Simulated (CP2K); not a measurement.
**GFN1-xTB run of CF4 (tetrafluoromethane)**

Aim: the vertical singlet–triplet gap of CF4 (tetrafluoromethane) at GFN1-xTB, from 2 runs. 

The calculation is run with CP2K 2026.2.

7 further runs of the same task are left out: 5 that didn't finish, 2 set aside as unsound or not needed.

### Step 1. The structure to begin with

CF4 has 5 atoms, charge 0, and is taken as a singlet. As SMILES, `FC(F)(F)F`. The coordinates come from a PBE0-D4/def2-TZVP relaxation.

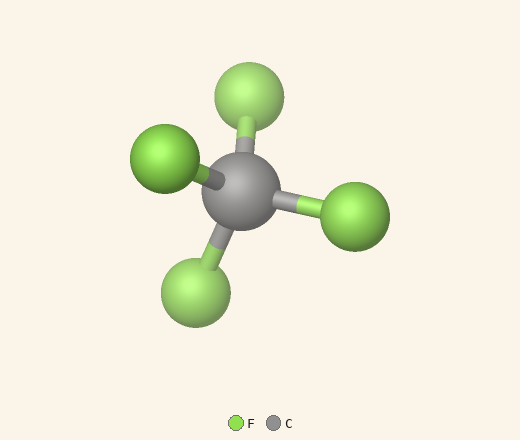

The structure, seen from a chosen angle (fluorine green, carbon grey).

### Step 2. A single-point energy at GFN1-xTB

Input file qs.inp:

```
&GLOBAL
  PROJECT_NAME qs
  RUN_TYPE ENERGY
  PRINT_LEVEL MEDIUM
&END GLOBAL

&FORCE_EVAL
  METHOD QUICKSTEP
  &DFT
    CHARGE 0
    MULTIPLICITY 1
    &QS
      METHOD XTB
      EPS_DEFAULT 1.0E-10
      &XTB
        GFN_TYPE 1
        CHECK_ATOMIC_CHARGES F
      &END XTB
    &END QS
    # isolated system
    &POISSON
      PERIODIC NONE
      POISSON_SOLVER ANALYTIC
    &END POISSON
    &SCF
      SCF_GUESS ATOMIC
      EPS_SCF 1.0E-07
      MAX_SCF 50
      &OT ON
        MINIMIZER DIIS
        PRECONDITIONER FULL_SINGLE_INVERSE
      &END OT
      &OUTER_SCF
        EPS_SCF 1.0E-07
        MAX_SCF 8
      &END OUTER_SCF
    &END SCF
    &PRINT
      &MOMENTS
        PERIODIC F
        REFERENCE COM
        MAX_MOMENT 1
      &END MOMENTS
      &MO_CUBES
        NLUMO 1
        NHOMO -1
        WRITE_CUBE F
      &END MO_CUBES
      &HIRSHFELD OFF
      &END HIRSHFELD
    &END PRINT
  &END DFT
  # atoms, cell and kinds
  &SUBSYS
    &CELL
      ABC [angstrom] 10 10 10
      PERIODIC NONE
    &END CELL
    &COORD
      F     -0.850100     0.025300     0.989500
      C      0.010000    -0.014700    -0.008300
      F      1.157500    -0.501300     0.420100
      F     -0.464000    -0.786000    -0.966200
      F      0.196600     1.203000    -0.476700
    &END COORD
    &TOPOLOGY
      &CENTER_COORDINATES
      &END CENTER_COORDINATES
    &END TOPOLOGY
  &END SUBSYS
&END FORCE_EVAL
```

Started as:

```
$ OMP_NUM_THREADS=1 cp2k.psmp qs.inp > qs.out
```

Standard output:

```text
CP2K| version string:                                       CP2K version 2026.2
[...]
 GLOBAL| Method name                                                        CP2K
[...]
 GLOBAL| Run type                                                         ENERGY
[...]
                             - Atoms:                                          5
[...]
                             - Spherical basis functions:                     20
[...]
 Number of electrons:                                                         32
[...]
     1 OT DIIS     0.80E-01    0.0     0.41190153       -22.2308855760 -2.22E+01
[...]
    13 OT DIIS     0.80E-01    0.0     0.00000006       -22.6941146085 -2.19E-09
  *** SCF run converged in    13 steps ***
[...]
 TB_DIPOLE| Moment [Debye]         -0.00001404       0.00036959       0.00023674
 TB_DIPOLE| Derivative [a.u.]       0.00000000       0.00000000       0.00000000
[...]
 ENERGY| Total FORCE_EVAL ( QS ) energy [hartree]            -22.694114608472752
[...]
```

It took 0.32 s on 1 thread of Arm Neoverse V2, shared host.

### Step 3. The triplet, same level

Input file calc.inp:

```
&GLOBAL
  PROJECT_NAME calc
  RUN_TYPE ENERGY
  PRINT_LEVEL MEDIUM
&END GLOBAL

&FORCE_EVAL
  METHOD QUICKSTEP
  &DFT
    MULTIPLICITY 3
    UNRESTRICTED_KOHN_SHAM T
    &QS
      METHOD XTB
      EPS_DEFAULT 1.0E-10
      &XTB
        GFN_TYPE 1
        CHECK_ATOMIC_CHARGES F
      &END XTB
    &END QS
    &POISSON
      PERIODIC NONE
      POISSON_SOLVER ANALYTIC
    &END POISSON
    &SCF
      SCF_GUESS ATOMIC
      EPS_SCF 1.0E-07
      MAX_SCF 40
      &OT
        MINIMIZER CG
        PRECONDITIONER FULL_SINGLE_INVERSE
        LINESEARCH 3PNT
      &END OT
      &OUTER_SCF
        EPS_SCF 1.0E-07
        MAX_SCF 10
      &END OUTER_SCF
    &END SCF
    &PRINT
      &MOMENTS
        PERIODIC F
        REFERENCE COM
        MAX_MOMENT 1
      &END MOMENTS
      &MO_CUBES
        NLUMO 1
        NHOMO -1
        WRITE_CUBE F
      &END MO_CUBES
      &HIRSHFELD OFF
      &END HIRSHFELD
    &END PRINT
  &END DFT
  &SUBSYS
    &CELL
      ABC 10 10 10
      PERIODIC NONE
    &END CELL
    &COORD
      F     -0.850100     0.025300     0.989500
      C      0.010000    -0.014700    -0.008300
      F      1.157500    -0.501300     0.420100
      F     -0.464000    -0.786000    -0.966200
      F      0.196600     1.203000    -0.476700
    &END COORD
    &TOPOLOGY
      &CENTER_COORDINATES
      &END CENTER_COORDINATES
    &END TOPOLOGY
  &END SUBSYS
&END FORCE_EVAL
```

Started as:

```
$ OMP_NUM_THREADS=1 cp2k.psmp -i calc.inp -o calc.out
```

Standard output:

```text
CP2K| version string:                                       CP2K version 2026.2
[...]
 GLOBAL| Method name                                                        CP2K
[...]
 GLOBAL| Run type                                                         ENERGY
[...]
                             - Atoms:                                          5
[...]
                             - Spherical basis functions:                     20
[...]
 Number of electrons:                                                         17
[...]
     1 OT CG       0.64E-01    0.0     0.10603035       -21.9885068554 -2.20E+01
[...]
     6 OT CG       0.16E+00    0.0     0.00000008       -22.1393714364 -8.67E-13
  *** SCF run converged in     6 steps ***
[...]
 TB_DIPOLE| Moment [Debye]          0.00000693       0.00000077       0.00005790
 TB_DIPOLE| Derivative [a.u.]       0.00000000       0.00000000       0.00000000
[...]
 ENERGY| Total FORCE_EVAL ( QS ) energy [hartree]            -22.139371436384479
[...]
```

Wall time 3.6 s (1 thread of Arm Neoverse V2, shared host).

### Step 4. Outcome

At GFN1-xTB:

| quantity | value |
| --- | --- |
| singlet: total energy | -22.69411 Eh |
| singlet: dipole moment (from atomic charges alone) | 0.00 D |
| singlet: HOMO energy | -16.55 eV |
| singlet: dispersion energy | -1.81 kJ/mol |
| triplet: total energy | -22.13937 Eh |
| triplet: dipole moment (from atomic charges alone) | 0.00 D |
| triplet: HOMO energy (highest over α and β) | -0.95 eV |
| triplet: dispersion energy | -1.81 kJ/mol |
| vertical energy of the triplet above the singlet | 15.095 eV |

**Reading.** The method runs without spin polarisation, so open shells lack the exchange term that lowers high spin: such gaps come out too high and can have the wrong sign. At this shape the triplet lies 15.10 eV (1456 kJ/mol) above the singlet.
